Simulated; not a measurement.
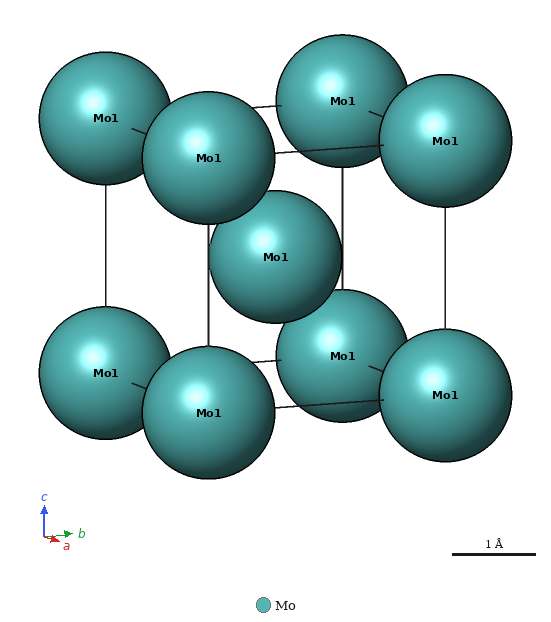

Fig. 1: The input geometry (spheres-only view of the cell 2 times as large as that of the calculation, set on its symmetry axes, seen slightly off an axis; atoms are numbered from 1 in the order of the input). An atom can appear more than once, as a periodic image.

**Mo: single-point calculation**

System: Mo (Im-3m, 1 atom in the cell).
Method: DFT, PBE, paw_fr, spin-orbit coupling.

The structure was made by a generator, so it may or may not be a known phase. The run did not end well. Figures and captions count atoms from 1; the log counts them from 0 in places.

The input
```yaml
crystal:
  lattice:
    - [-1.5644603104, 1.5644603104, 1.5644603104]
    - [1.5644603104, -1.5644603104, 1.5644603104]
    - [1.5644603104, 1.5644603104, -1.5644603104]
  atoms:
    - { symbol: Mo, position: [0.0, 0.0, 0.0] }
basis:
  ecutwfc: 420
kpoints:
  mp_grid: { grid: [30, 30, 30] }
hamiltonian:
  xc: pbe
  pseudopotentials: { kind: paw_fr }
scf:
  occupations: { method: gaussian, width: 0.1 }
output:
  forces: true
  eigenvalues: true
  stress: true
magnetization:
  noncollinear: true
  spin_orbit: true
```

Run as:
```bash
dft run input.yaml --threads 1 --pin off --max-ram 2560MiB --backend cpu --events-out ev --progress --plain --runs-dir out
```

Log
```
Engine: dft, x86_64-unknown-linux-gnu
Pseudopotentials: kind: paw_fr
Pseudopotential: Mo, paw_fr, valence charge 14, recommended cutoff 420 eV (normal), Mo.paw#standard-fr
Functional definition: PBE
  parameter kappa = 0.804
  parameter beta = 0.06672455060314922
  exchange = pbe_x(kappa = kappa, mu = beta*pi^2/3)
  correlation = pbe_c(beta = beta)
non-collinear run that drives no moment, with spin-orbit: no starting moment large enough to seed its density (crystal.atoms[].spin), no starting occupations that ask for one, no magnetisation constraint and no magnetic field, so the semilocal B_xc is pinned to zero
Crystal: 1 atoms, lattice volume = 15.316 Å³
Basis set: ecut = 420 eV, 321 PW (Γ), exchange–correlation on 40×40×40 points (8 copies of the dense FFT grid, shifted against one another)
Bands: 22, of which v1, the nominal top of the filled ones, is band 14 counted from 1 (13 counted from 0)
Symmetry: 48 space group operations + 48 with time reversal
Magnetic group: BNS 229.141 (UNI 1643), of the structure as read, at distance tolerance 2.5e-5 Å
k-points: 752 of 27000
Projection manifold: j_resolved (fully-relativistic pseudo-atomic orbitals)
Non-local potential: Mo, projectors of the file, l = 0: 3, l = 1: 4, l = 2: 4, l = 3: 2
PAW form: soft (Blöchl's): semilocal exchange-correlation on the pseudo side does not see the compensation charge
PAW one-centre angular grid: Mo, 590 points (default); XC on 64 Gauss nodes
Initial density: superposition of atomic densities (chi_scale 0.1, normalization cell)
Initial wavefunctions: pseudopotential atomic-orbital guess
Functional: x = pbe(κ = 0.804, μ = 0.2195149727645171), c = pbe(β = 0.06672455060314922)
SCF iter   1: F=—  HF=-4957.780704 eV  |F-HF|=—  |Δ(HF+E_count)|=         —  Δρ=1.06e-1  dr2=1.68e0  dr2_m=0.00e0 (ungated)  ethr=3.10e-3  |M|=0.00e0 ∫|m|=0.00e0 μB  |m|>n=0.0e0 m-floor=0.0e0 τ_xc=0.0e0  β_m=0.30  ⟨swp⟩=7.1  Hψ=45217  notcnv=0  defer=58
preconditioner: auto → none  [metal: Δε(μ)=0.015 eV  Ē_g=8.801 eV  σ=0.100 eV  W_gap=0.09  n_scr=0 (ndim 8)  ℏωp=23.2 eV  f_vac=0.000  D(μ)=0.41/eV (n_scr^D=0)]
SCF iter   2: F=—  HF=-4957.296666 eV  |F-HF|=—  |Δ(HF+E_count)|=   4.84e-1  Δρ=5.56e-2  dr2=3.79e-1  dr2_m=0.00e0 (ungated)  ethr=3.10e-3  |M|=0.00e0 ∫|m|=0.00e0 μB  |m|>n=0.0e0 m-floor=0.0e0 τ_xc=0.0e0  β_m=0.43  ⟨swp⟩=2.9  Hψ=18292  notcnv=0  defer=1862
SCF iter   3: F=—  HF=-4957.184679 eV  |F-HF|=—  |Δ(HF+E_count)|=   1.12e-1  Δρ=1.60e-2  dr2=1.21e-2  dr2_m=0.00e0 (ungated)  ethr=2.71e-3  |M|=0.00e0 ∫|m|=0.00e0 μB  |m|>n=0.0e0 m-floor=0.0e0 τ_xc=0.0e0  β_m=0.67  ⟨swp⟩=3.0  Hψ=14453  notcnv=0  defer=1862
SCF iter   4: F=—  HF=-4957.183596 eV  |F-HF|=—  |Δ(HF+E_count)|=   1.08e-3  Δρ=1.83e-3  dr2=5.37e-4  dr2_m=0.00e0 (ungated)  ethr=8.66e-5  |M|=0.00e0 ∫|m|=0.00e0 μB  |m|>n=0.0e0 m-floor=0.0e0 τ_xc=0.0e0  β_m=0.70  ⟨swp⟩=2.0  Hψ=13662  notcnv=0  defer=1844
SCF iter   5: F=—  HF=-4957.183393 eV  |F-HF|=—  |Δ(HF+E_count)|=   2.03e-4  Δρ=1.21e-4  dr2=6.39e-7  dr2_m=0.00e0 (ungated)  ethr=3.84e-6  |M|=0.00e0 ∫|m|=0.00e0 μB  |m|>n=0.0e0 m-floor=0.0e0 τ_xc=0.0e0  β_m=0.84  ⟨swp⟩=2.4  Hψ=12111  notcnv=0  defer=1844
SCF iter   6: F=—  HF=-4957.183393 eV  |F-HF|=—  |Δ(HF+E_count)|=   2.60e-7  Δρ=1.70e-5  dr2=4.29e-8  dr2_m=0.00e0 (ungated)  ethr=7.14e-10  |M|=0.00e0 ∫|m|=0.00e0 μB  |m|>n=0.0e0 m-floor=0.0e0 τ_xc=0.0e0  β_m=0.87  ⟨swp⟩=8.9  Hψ=42350  notcnv=0
```

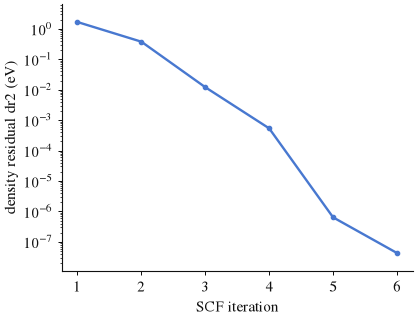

Fig. 2: Convergence of the self-consistent field: density residual dr2 against the SCF iteration. The run ended after 6 iterations.

```
Error: SIGTERM received: cancelled by the caller after 6 completed SCF iterations
```

Outcome

| quantity | value |
| --- | --- |
| outcome | stopped at the time limit |
| space group (tolerance 0.01 Å) | Im-3m (229) |
| hardware | 1 thread of Intel Xeon @ 2.50GHz (Skylake/Cascade Lake), 189 GiB of memory available, shared host |
| wall time | 51 s |
| peak memory | 0.65 GiB |

Diagnosis

Settings chosen away from the usual ones: hamiltonian.pseudopotentials set to {"kind": "paw_fr"}; magnetization set to {"noncollinear": true, "spin_orbit": true}; kpoints.mp_grid.grid set to [30, 30, 30] (from [24, 24, 24]). The run was cut off by its time limit, so the output is incomplete.
